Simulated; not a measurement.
# Run report: MgZr₂O₂, geometry relaxation

MgZr₂O₂ (I4/mmm, 5 atoms in the cell), computed with DFT, PBE, plane waves, PAW, no spin polarisation.

The structure was made by a generator, so it may or may not be a known phase. Figures and captions count atoms from 1; the log counts them from 0 in places.

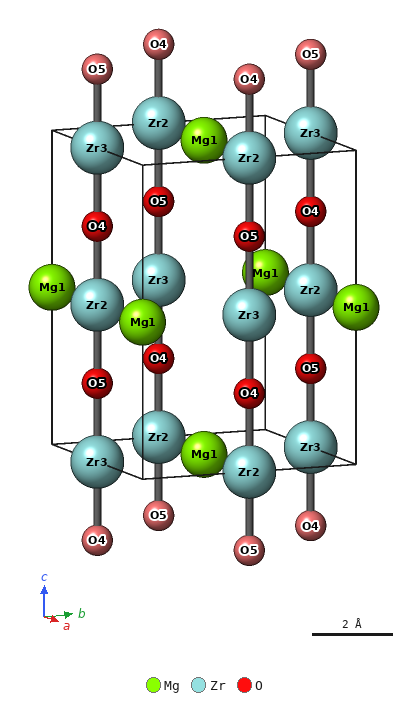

The structure as given in the input (ball-and-stick view of the cell 2 times as large as that of the calculation, set on its symmetry axes, seen slightly off an axis; neighbours outside the cell are drawn fainter; atoms are numbered from 1 in the order of the input). An atom can appear more than once, as a periodic image.

### The input
```yaml
crystal:
  lattice:
    - [-2.9047862452, 2.9047862452, 3.9879960401]
    - [2.9047862452, -2.9047862452, 3.9879960401]
    - [2.9047862452, 2.9047862452, -3.9879960401]
  atoms:
    - { symbol: Mg, position: [0.5, 0.5, 0.0] }
    - { symbol: Zr, position: [0.5, 0.0, 0.5] }
    - { symbol: Zr, position: [0.0, 0.5, 0.5] }
    - { symbol: O, position: [0.75, 0.25, 0.5] }
    - { symbol: O, position: [0.25, 0.75, 0.5] }
basis:
  ecutwfc: 420
kpoints:
  mp_grid: { grid: [10, 10, 10] }
hamiltonian:
  xc: pbe
scf:
  occupations: { method: gaussian, width: 0.1 }
  initial_density: { chi_scale: 0.1 }
output:
  forces: true
  eigenvalues: true
  stress: true
relax:
  adjacent_minimum: "off"
  f_tol: 0.01
  max_steps: 80
  cell: { stress_tol: 0.05 }
```

Launched with:
```bash
dft run input.yaml --threads 1 --pin off --max-ram 2560MiB --backend cpu --events-out ev --progress --plain --runs-dir out
```

### The program's output
```
Engine: dft, aarch64-unknown-linux-gnu
Pseudopotentials: kind: paw
Pseudopotential: Mg, paw, valence charge 10, recommended cutoff 420 eV (normal), Mg.paw
Pseudopotential: Zr, paw, valence charge 12, recommended cutoff 420 eV (normal), Zr.paw
Pseudopotential: O, paw, valence charge 6, recommended cutoff 420 eV (normal), O.paw
Functional definition: PBE
  parameter kappa = 0.804
  parameter beta = 0.06672455060314922
  exchange = pbe_x(kappa = kappa, mu = beta*pi^2/3)
  correlation = pbe_c(beta = beta)
Crystal: 5 atoms, lattice volume = 134.599 Å³
Basis set: ecut = 420 eV, 2661 PW (Γ), exchange–correlation on 80×80×80 points (8 copies of the dense FFT grid, shifted against one another)
Bands: 28, of which v1, the nominal top of the filled ones, is band 23 counted from 1 (22 counted from 0)
Symmetry: 16 space group operations
Space group: I4/mmm (ITA 139), of the structure as read, at distance tolerance 5.1e-5 Å
k-points: 102 of 1000
Non-local potential: Mg, projectors of the file, l = 0: 3, l = 1: 2, l = 2: 1
Non-local potential: Zr, projectors of the file, l = 0: 3, l = 1: 2, l = 2: 2, l = 3: 2
Non-local potential: O, projectors of the file, l = 0: 2, l = 1: 2, l = 2: 1
PAW form: soft (Blöchl's): semilocal exchange-correlation on the pseudo side does not see the compensation charge
PAW one-centre angular grid: Mg, 110 points (default); XC on 64 Gauss nodes
PAW one-centre angular grid: Zr, 590 points (default); XC on 64 Gauss nodes
PAW one-centre angular grid: O, 110 points (default); XC on 64 Gauss nodes
Initial density: superposition of atomic densities (chi_scale 0.1, normalization cell, long waves kept (reshape's long-wave potential 0.02 eV rms))
Initial wavefunctions: pseudopotential atomic-orbital guess
Functional: x = pbe(κ = 0.804, μ = 0.2195149727645171), c = pbe(β = 0.06672455060314922)
SCF iter   1: F=—  HF=-11428.057945 eV  |F-HF|=—  |Δ(HF+E_count)|=         —  Δρ=7.41e-2  dr2=8.65e0  ethr=3.10e-3  ⟨swp⟩=5.6  Hψ=12246  notcnv=0
preconditioner: auto → LDOS  [metal: Δε(μ)=0.012 eV  Ē_g=3.736 eV  σ=0.100 eV  W_gap=0.07  n_scr=26 (ndim 8)  ℏωp=13.6 eV  f_vac=0.023  D(μ)=2.37/eV (n_scr^D=14)  β→1.0]
SCF iter   2: F=—  HF=-11429.465202 eV  |F-HF|=—  |Δ(HF+E_count)|=    1.41e0  Δρ=1.05e-1  dr2=1.31e1  ethr=3.10e-3  ⟨swp⟩=3.7  Hψ=8200  notcnv=0  defer=36
SCF iter   3: F=—  HF=-11426.371546 eV  |F-HF|=—  |Δ(HF+E_count)|=    3.09e0  Δρ=1.50e-2  dr2=3.46e-1  ethr=3.10e-3  ⟨swp⟩=3.1  Hψ=5706  notcnv=0  defer=34
SCF iter   4: F=—  HF=-11426.344317 eV  |F-HF|=—  |Δ(HF+E_count)|=   2.72e-2  Δρ=3.57e-3  dr2=3.29e-2  ethr=7.52e-4  ⟨swp⟩=2.1  Hψ=5207  notcnv=0  defer=35
SCF iter   5: F=—  HF=-11426.341901 eV  |F-HF|=—  |Δ(HF+E_count)|=   2.42e-3  Δρ=1.06e-3  dr2=2.26e-3  ethr=7.16e-5  ⟨swp⟩=2.0  Hψ=3672  notcnv=0  defer=35
SCF iter   6: F=—  HF=-11426.342174 eV  |F-HF|=—  |Δ(HF+E_count)|=   2.72e-4  Δρ=2.65e-4  dr2=1.11e-4  ethr=4.91e-6  ⟨swp⟩=2.0  Hψ=4132  notcnv=0  defer=35
SCF iter   7: F=—  HF=-11426.342180 eV  |F-HF|=—  |Δ(HF+E_count)|=   6.32e-6  Δρ=7.24e-5  dr2=8.61e-6  ethr=2.40e-7  ⟨swp⟩=2.0  Hψ=4245  notcnv=0  defer=35
SCF iter   8: F=—  HF=-11426.342210 eV  |F-HF|=—  |Δ(HF+E_count)|=   3.05e-5  Δρ=1.54e-5  dr2=3.76e-7  ethr=1.87e-8  ⟨swp⟩=2.0  Hψ=5163  notcnv=0  defer=35
SCF iter   9: F=-11426.342210 eV  HF=-11426.342210 eV  |F-HF|=1.22e-9  |Δ(HF+E_count)|=  3.62e-10  Δρ=4.34e-6  dr2=2.32e-8  ethr=2.17e-10  ⟨swp⟩=7.7  Hψ=12948  notcnv=0
SCF 1 converged in 9 iterations: F = -11426.342210 eV  dr2 = 2.32e-8
  greatest PAW one-centre occupation: 1.000 electrons in one spin orbital (limit 2), on the Mg atom at site 0 (counted from 0), in its partial waves of l = 0
relax step   1: F+E_penalty+E_count = -11426.34221045 eV  Δ(F+E_penalty+E_count) = +0.000e0 eV  max|allowed force component| = 1.500e-28 eV/Å  Δτ_max = 0.0000 Å  P = +0.249 GPa  Ω = 134.599 Å³  (9 SCF iters, dr2 threshold 1.00e-7 eV, accepted)
Crystal: 5 atoms, lattice volume = 136.130 Å³
Basis set: ecut = 420 eV, 2677 PW (Γ), exchange–correlation on 80×80×80 points (8 copies of the dense FFT grid, shifted against one another)
Initial density: handed on by an earlier stage of this run
Initial wavefunctions: those handed on with the density
iter 1 solved again at ethr=3.84e-6 eV; its pass at ethr=3.10e-3 eV (dr2=1.77e-3 eV) is discarded
SCF iter   1: F=—  HF=-11426.342187 eV  |F-HF|=—  |Δ(HF+E_count)|=         —  Δρ=8.87e-4  dr2=1.74e-3  ethr=3.84e-6  ⟨swp⟩=2.0  Hψ=15684  notcnv=0
preconditioner: auto → LDOS  [metal: Δε(μ)=0.005 eV  Ē_g=4.478 eV  σ=0.100 eV  W_gap=0.03  n_scr=26 (ndim 8)  ℏωp=13.5 eV  f_vac=0.093  D(μ)=3.49/eV (n_scr^D=18)  β→1.0]
SCF iter   2: F=—  HF=-11426.342359 eV  |F-HF|=—  |Δ(HF+E_count)|=   1.71e-4  Δρ=1.47e-3  dr2=2.73e-3  ethr=3.78e-6  ⟨swp⟩=2.0  Hψ=4015  notcnv=0
SCF iter   3: F=—  HF=-11426.341822 eV  |F-HF|=—  |Δ(HF+E_count)|=   5.37e-4  Δρ=1.87e-4  dr2=6.32e-5  ethr=3.78e-6  ⟨swp⟩=2.0  Hψ=3797  notcnv=0
SCF iter   4: F=—  HF=-11426.341854 eV  |F-HF|=—  |Δ(HF+E_count)|=   3.20e-5  Δρ=4.84e-5  dr2=4.88e-6  ethr=1.37e-7  ⟨swp⟩=2.0  Hψ=4310  notcnv=0
SCF iter   5: F=-11426.341856 eV  HF=-11426.341856 eV  |F-HF|=1.58e-7  |Δ(HF+E_count)|=   2.45e-6  Δρ=1.00e-5  dr2=1.38e-7  ethr=6.55e-10  ⟨swp⟩=3.3  Hψ=12113  notcnv=0
SCF 2 converged in 5 iterations: F = -11426.341856 eV  dr2 = 1.38e-7
relax step   2: F+E_penalty+E_count = -11426.34185621 eV  Δ(F+E_penalty+E_count) = +3.542e-4 eV  max|allowed force component| = 2.255e-18 eV/Å  Δτ_max = 0.0000 Å  P = -0.064 GPa  Ω = 136.130 Å³  energy of the carried Pulay correction = -1.768e-3 eV  (5 SCF iters, dr2 threshold 3.01e-7 eV, accepted)
Crystal: 5 atoms, lattice volume = 135.936 Å³
iter 1 solved again at ethr=4.58e-8 eV; its pass at ethr=3.10e-3 eV (dr2=2.11e-5 eV) is discarded
SCF iter   1: F=—  HF=-11426.342091 eV  |F-HF|=—  |Δ(HF+E_count)|=         —  Δρ=8.67e-5  dr2=1.79e-5  ethr=4.58e-8  ⟨swp⟩=2.6  Hψ=14842  notcnv=0
preconditioner: auto → LDOS  [metal: Δε(μ)=0.005 eV  Ē_g=4.464 eV  σ=0.100 eV  W_gap=0.03  n_scr=26 (ndim 8)  ℏωp=13.5 eV  f_vac=0.089  D(μ)=3.47/eV (n_scr^D=14)  β→1.0]
SCF iter   2: F=—  HF=-11426.342118 eV  |F-HF|=—  |Δ(HF+E_count)|=   2.74e-5  Δρ=8.69e-5  dr2=9.86e-6  ethr=3.89e-8  ⟨swp⟩=2.0  Hψ=3993  notcnv=0
SCF iter   3: F=—  HF=-11426.342118 eV  |F-HF|=—  |Δ(HF+E_count)|=   2.92e-7  Δρ=7.25e-5  dr2=6.74e-6  ethr=2.14e-8  ⟨swp⟩=2.0  Hψ=3931  notcnv=0
SCF iter   4: F=—  HF=-11426.342117 eV  |F-HF|=—  |Δ(HF+E_count)|=   1.10e-6  Δρ=2.63e-5  dr2=1.02e-6  ethr=1.47e-8  ⟨swp⟩=2.0  Hψ=3501  notcnv=0
SCF iter   5: F=—  HF=-11426.342117 eV  |F-HF|=—  |Δ(HF+E_count)|=   2.09e-7  Δρ=6.61e-6  dr2=6.43e-8  ethr=2.21e-9  ⟨swp⟩=2.0  Hψ=4190  notcnv=0
SCF iter   6: F=-11426.342117 eV  HF=-11426.342117 eV  |F-HF|=4.27e-10  |Δ(HF+E_count)|=   7.70e-9  Δρ=8.03e-7  dr2=9.07e-10  ethr=5.74e-11  ⟨swp⟩=4.0  Hψ=9685  notcnv=0
SCF 3 converged in 6 iterations: F = -11426.342117 eV  dr2 = 9.07e-10
relax step   3: F+E_penalty+E_count = -11426.34211662 eV  Δ(F+E_penalty+E_count) = -2.604e-4 eV  max|allowed force component| = 1.908e-18 eV/Å  Δτ_max = 0.0000 Å  P = -0.001 GPa  Ω = 135.936 Å³  energy of the carried Pulay correction = -1.540e-3 eV  (6 SCF iters, dr2 threshold 2.64e-8 eV, accepted)
Initial wavefunctions: pseudopotential atomic-orbital guess (no wavefunctions were taken with the density)
iter 1 solved again at ethr=9.96e-8 eV; its pass at ethr=3.10e-3 eV (dr2=4.58e-5 eV) is discarded
SCF iter   1: F=—  HF=-11426.343618 eV  |F-HF|=—  |Δ(HF+E_count)|=         —  Δρ=6.57e-5  dr2=5.56e-7  ethr=9.96e-8  ⟨swp⟩=3.0  Hψ=20773  notcnv=0
preconditioner: auto → LDOS  [metal: Δε(μ)=0.005 eV  Ē_g=4.466 eV  σ=0.100 eV  W_gap=0.03  n_scr=26 (ndim 8)  ℏωp=13.5 eV  f_vac=0.090  D(μ)=3.47/eV (n_scr^D=14)  β→1.0]
SCF iter   2: F=—  HF=-11426.343760 eV  |F-HF|=—  |Δ(HF+E_count)|=   1.42e-4  Δρ=3.45e-5  dr2=1.30e-6  ethr=1.21e-9  ⟨swp⟩=2.0  Hψ=4036  notcnv=0
SCF iter   3: F=—  HF=-11426.343760 eV  |F-HF|=—  |Δ(HF+E_count)|=   1.82e-7  Δρ=1.88e-5  dr2=4.72e-7  ethr=1.21e-9  ⟨swp⟩=2.0  Hψ=3922  notcnv=0
SCF iter   4: F=—  HF=-11426.343760 eV  |F-HF|=—  |Δ(HF+E_count)|=   8.57e-8  Δρ=6.72e-6  dr2=5.65e-8  ethr=1.03e-9  ⟨swp⟩=2.0  Hψ=3451  notcnv=0
SCF iter   5: F=—  HF=-11426.343760 eV  |F-HF|=—  |Δ(HF+E_count)|=   9.49e-9  Δρ=1.17e-6  dr2=1.79e-9  ethr=1.23e-10  ⟨swp⟩=2.0  Hψ=3558  notcnv=0
SCF iter   6: F=-11426.343760 eV  HF=-11426.343760 eV  |F-HF|=9.09e-12  |Δ(HF+E_count)|=  2.96e-10  Δρ=9.36e-8  dr2=1.37e-11  ethr=1.00e-12  ⟨swp⟩=3.6  Hψ=12408  notcnv=0
SCF 4 converged in 6 iterations: F = -11426.343760 eV  dr2 = 1.37e-11
relax step   4: F+E_penalty+E_count = -11426.34375956 eV  Δ(F+E_penalty+E_count) = -1.643e-3 eV  max|allowed force component| = 1.995e-18 eV/Å  Δτ_max = 0.0000 Å  P = +0.020 GPa  Ω = 135.936 Å³  stress off target by 2.48e-2 GPa  SCF on the basis re-selected at this cell (its energy is not comparable with the rows above)  (6 SCF iters)
```

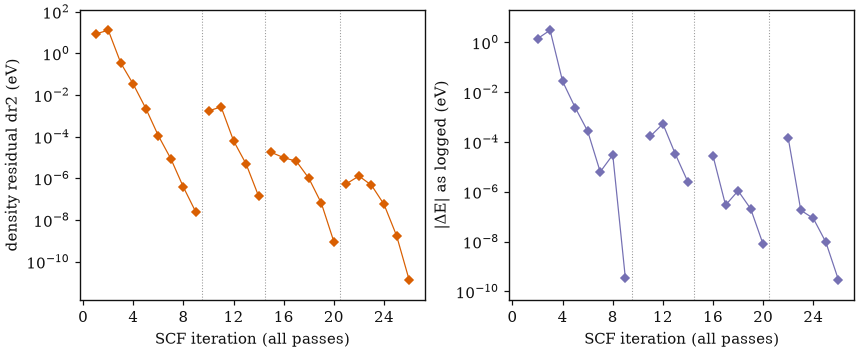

Convergence of the self-consistent field: density residual dr2 and size of the energy change against the SCF iteration. The dotted lines part the SCF passes of the relaxation: geometry steps, rejected trials and re-solves on a re-selected basis. The passes take 9, 5, 6 and 6 iterations.

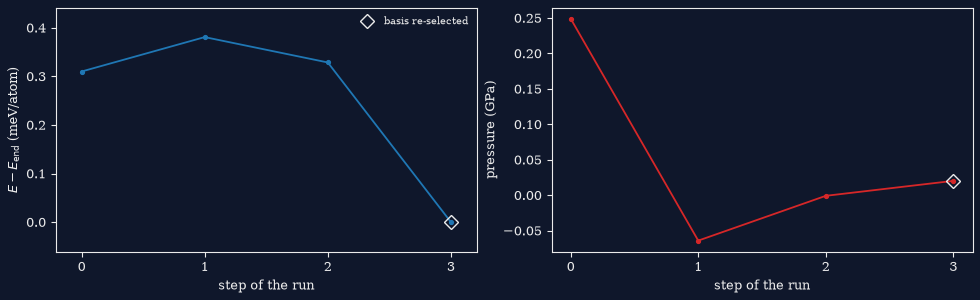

Progress of the relaxation, step by step (the first geometry is step 0 here and step 1 in the log).

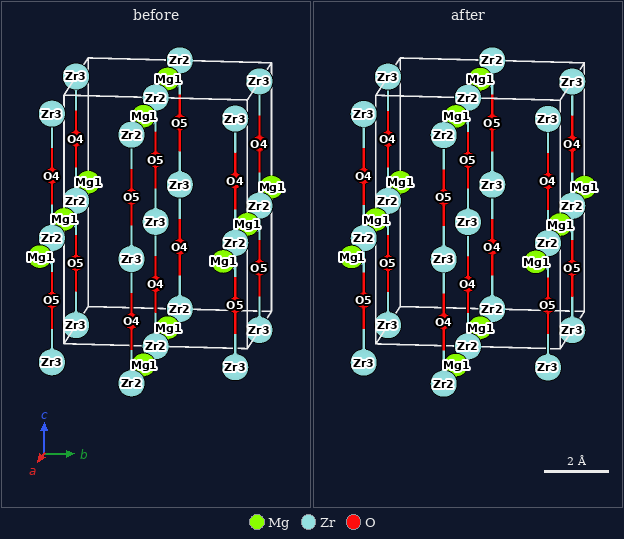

Before (left) and after (right) the relaxation, at one scale (ball-and-stick view of the cell 2 times as large as that of the calculation, set on its symmetry axes, repeated 2 × 1 × 1, seen at an oblique angle). No atom moves by more than 0.005 Å relative to the cell. The volume changes by +1.0 %, with a = b 5.810 → 5.839 Å (+0.5 %), c 7.976 → 7.975 Å (0.0 %). The space group stays I4/mmm (No. 139). Over 2 geometry steps the energy rises by next to nothing (0.0 meV per atom). All forces vanish by symmetry, so only the cell relaxes. Pressure: 0.25 GPa at the start and 0.02 GPa at the end. A last SCF at the same geometry on a re-selected plane-wave basis shifts the energy by −0.3 meV per atom. (Atoms are counted from 1 in the order of the input.)

```
basis re-selected at this cell: Δ(F+E_penalty+E_count) = -1.643e-3 eV, ΔP = +0.021 GPa vs the last step (what re-selecting the basis moved, of the pressure what is left beyond the Pulay correction that the steps carried, after the strain that the cell walked since its last selection, with what the two solves' SCF thresholds leave and, on support functions, any second-order correction that the steps lacked; it is no measure of the basis error at this ecutwfc). This SCF's stress stands 2.48e-2 GPa from its target on what of the cell is left free (relax.cell.stress_tol is 5.00e-2 GPa) and its largest allowed force component is 1.99e-18 eV/Å (relax.f_tol is 1.00e-2 eV/Å): within both
SCF converged after 6 iterations
Free energy (F): -11426.343760 eV
Harris-Foulkes:  -11426.343760 eV  (|F-HF|=9.09e-12)
Internal energy: -11426.326396 eV  (E = F + TS)
E sigma→0 (E₀):  -11426.335078 eV
Entropy (-TS):   -0.017363 eV (-3.473 meV/atom)
Fermi energy:    5.231100 eV
--- Per-component energies (eV) ---
  E_band       = -825.630916
  E_kinetic    = 1084.357787
  E_local      = -5004.824874  (includes V_loc(G=0)·N_el)
  E_nonlocal   = 350.601229
  E_hartree    = 1801.714700
  E_xc         = -494.934039
  E_vxc        = -600.639579  (∫ρ·V_xc dr)
  E_paw        = -6515.360616  (= ΣΔE_a)
  E_vpaw       = -258.559714  (= ΣTr[D̂ρ^β])
  E_aug_tail   = 0.004875  (compensation charges beyond the density's cutoff)
  E_ewald      = -2647.885457
  E_smearing   = -0.017363  (= −TS)
  E_closure    = 0.000000  (closes the sum)
  Σ components = -11426.343760   (vs F -11426.343760, Δ=0.00e0)
--- Forces (eV/Å), atoms counted from 1 ---
  atom   1  Mg     0.00000000    -0.00000000    -0.00000000
  atom   2  Zr    -0.00000000     0.00000000    -0.00000000
  atom   3  Zr     0.00000000    -0.00000000    -0.00000000
  atom   4  O     -0.00000000    -0.00000000     0.00000000
  atom   5  O      0.00000000    -0.00000000    -0.00000000
  max |Σ_I F_I| component: 3.04e-18 eV/Å
--- Stress (GPa, compression-positive) ---
        0.024801       0.000000      -0.000000
        0.000000       0.024801      -0.000000
       -0.000000       0.000000       0.011139
  P = ⅓ Tr σ = 0.0202 GPa (0.202 kbar)
--- Band table (eV; the first three rows and the last of 102) ---
  k-point 0: bands = ["-70.4225", "-44.3558", "-44.3471", "-37.2281", "-37.1613", "-37.1613", "-22.8790", "-22.5061", "-22.4360", "-22.4360", "-22.3340", "-22.3340", "-13.3897", "-11.7499", "-1.0935", "0.5912", "0.5912", "1.4330", "1.9886", "1.9886", "2.5459", "4.7036", "4.7976", "6.4362", "6.9458", "6.9458", "7.2265", "7.2265"]
  k-point 1: bands = ["-70.4225", "-44.3557", "-44.3472", "-37.2281", "-37.1612", "-37.1612", "-22.8794", "-22.5058", "-22.4374", "-22.4340", "-22.3366", "-22.3326", "-13.3880", "-11.7512", "-1.0949", "0.5781", "0.6313", "1.4176", "1.9936", "2.0731", "2.5491", "4.7505", "4.8752", "6.0179", "6.7757", "6.8483", "6.9540", "7.0939"]
  k-point 2: bands = ["-70.4225", "-44.3553", "-44.3476", "-37.2281", "-37.1611", "-37.1611", "-22.8804", "-22.5052", "-22.4415", "-22.4291", "-22.3430", "-22.3287", "-13.3836", "-11.7547", "-1.0982", "0.5442", "0.7392", "1.3675", "2.0072", "2.3304", "2.5561", "4.8150", "5.1426", "5.2249", "6.4639", "6.6273", "6.7766", "6.9756"]
  k-point 101: bands = ["-70.4225", "-44.3529", "-44.3499", "-37.2281", "-37.1613", "-37.1613", "-22.8867", "-22.5010", "-22.4395", "-22.4395", "-22.3311", "-22.3311", "-13.3558", "-11.7781", "-1.1255", "0.9929", "0.9929", "1.5395", "1.5395", "1.9581", "2.5985", "4.5269", "4.9792", "6.3988", "6.3988", "6.4858", "6.6031", "7.2089"]
--- Relaxed structure (3 steps of the walk, 3 accepted, 1 SCFs on fresh bases) ---
  F+E_penalty+E_count = -11426.34375956 eV   max|allowed force component| = 1.995e-18 eV/Å   (the final SCF, on the basis selected at the relaxed cell)
  cell:  # Å, volume = 135.9361 Å³
    - [-2.9193126438529036, 2.9193126438529036, 3.9876172150892257]
    - [2.9193126438529036, -2.9193126438529036, 3.9876172150892257]
    - [2.9193126438529036, 2.9193126438529036, -3.9876172150892257]
  atoms:
    - { symbol: Mg, position: [0.5, 0.5, -4.71112206109809e-35] }
    - { symbol: Zr, position: [0.49999999999999994, 8.186818137367261e-35, 0.49999999999999994] }
    - { symbol: Zr, position: [3.272639618035789e-36, 0.49999999999999994, 0.49999999999999994] }
    - { symbol: O, position: [0.7499999999999998, 0.25000000000000006, 0.4999999999999999] }
    - { symbol: O, position: [0.25000000000000006, 0.7499999999999998, 0.4999999999999999] }
```

### Trajectory as extended XYZ (Å, eV, eV/Å), 4 frames, from step=1 to step=4
```
5
Lattice="-2.9048 2.9048 3.9880 2.9048 -2.9048 3.9880 2.9048 2.9048 -3.9880" Properties=species:S:1:pos:R:3:forces:R:3 step=1 energy=-11426.34221 pressure_GPa=0.25
Mg    0.0000    0.0000    3.9880    0.0000   0.0000   0.0000
Zr    0.0000    2.9048    0.0000    0.0000   0.0000   0.0000
Zr    2.9048    0.0000    0.0000    0.0000   0.0000   0.0000
O     0.0000    2.9048    1.9940    0.0000   0.0000   0.0000
O     2.9048    0.0000    1.9940    0.0000   0.0000   0.0000
5
Lattice="-2.9211 2.9211 3.9884 2.9211 -2.9211 3.9884 2.9211 2.9211 -3.9884" Properties=species:S:1:pos:R:3:forces:R:3 step=2 energy=-11426.34186 pressure_GPa=-0.06
Mg    0.0000    0.0000    3.9884    0.0000   0.0000   0.0000
Zr    0.0000    2.9211    0.0000    0.0000   0.0000   0.0000
Zr    2.9211    0.0000    0.0000    0.0000   0.0000   0.0000
O     0.0000    2.9211    1.9942    0.0000   0.0000   0.0000
O     2.9211    0.0000    1.9942    0.0000   0.0000   0.0000
5
Lattice="-2.9193 2.9193 3.9876 2.9193 -2.9193 3.9876 2.9193 2.9193 -3.9876" Properties=species:S:1:pos:R:3:forces:R:3 step=3 energy=-11426.34212 pressure_GPa=-0.00
Mg    0.0000    0.0000    3.9876    0.0000   0.0000   0.0000
Zr    0.0000    2.9193    0.0000    0.0000   0.0000   0.0000
Zr    2.9193    0.0000    0.0000    0.0000   0.0000   0.0000
O     0.0000    2.9193    1.9938    0.0000   0.0000   0.0000
O     2.9193    0.0000    1.9938    0.0000   0.0000   0.0000
5
Lattice="-2.9193 2.9193 3.9876 2.9193 -2.9193 3.9876 2.9193 2.9193 -3.9876" Properties=species:S:1:pos:R:3:forces:R:3 step=4 energy=-11426.34376 pressure_GPa=0.02
Mg    0.0000    0.0000    3.9876    0.0000   0.0000   0.0000
Zr    0.0000    2.9193    0.0000    0.0000   0.0000   0.0000
Zr    2.9193    0.0000    0.0000    0.0000   0.0000   0.0000
O     0.0000    2.9193    1.9938    0.0000   0.0000   0.0000
O     2.9193    0.0000    1.9938    0.0000   0.0000   0.0000
```

### Summary

```tsv
quantity	value
outcome	converged
space group (tolerance 0.01 Å)	I4/mmm (139)
electrons treated	46
free energy	−11426.3438 eV
Fermi energy	5.231 eV
gap on the k-point mesh	none (metallic)
pressure	0.02 GPa
final volume	135.94 Å³
largest force (length of the vector) at the end	under 0.001 eV/Å
final cell	a = 5.740 Å, b = 5.740 Å, c = 5.740 Å, α = 118.86°, β = 118.86°, γ = 91.99°
hardware	1 thread of Arm Neoverse V1, 24 GiB of memory available, shared host
wall time	86 s
peak memory	0.58 GiB
```

Settings chosen away from the usual ones: scf.initial_density.chi_scale set to 0.1.
